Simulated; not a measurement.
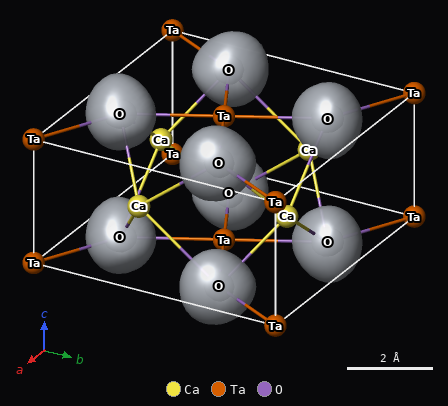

Ca₂TaO₂. Isosurface of the electron localisation function at 0.7 (grey), seen at an oblique angle. Core shells and regions of very low density are left out. Sticks mark near contacts.

Space group P4/mbm; a structure generated by program, which may or may not match a known phase; spin-polarised.

Computed with DFT PBE, scalar-relativistic, plane waves, PAW.

Core electrons are frozen (PAW), and the valence fields are smoothed inside the atomic spheres.

**Where are the electrons localised?**

The ELF exceeds this value in four regions wrapped around O (the valence shell of each), counted in one cell of 10 atoms. Regions shared between cells count once.

Values along some short contacts:
Ca–O (2.35 Å): the ELF is about 0.10 at the midpoint: no shared electron pair shows on this line. Ta–O (2.47 Å): the ELF is about 0.10 at the midpoint; no localised pair shows between them.

**How are the moments arranged in this solution?**

Parallel moments (a ferromagnetic arrangement) in this solution; site moments Ta: +0.6 μB (×2) in one cell of 10 atoms.

The PBE cell relaxation behind this (10 atoms in its input) took 20 min of wall time on one thread of Intel Xeon at 2.5 GHz (Skylake/Cascade Lake), with a peak memory of 1 GiB. The host was shared with other jobs. The program was a development build.
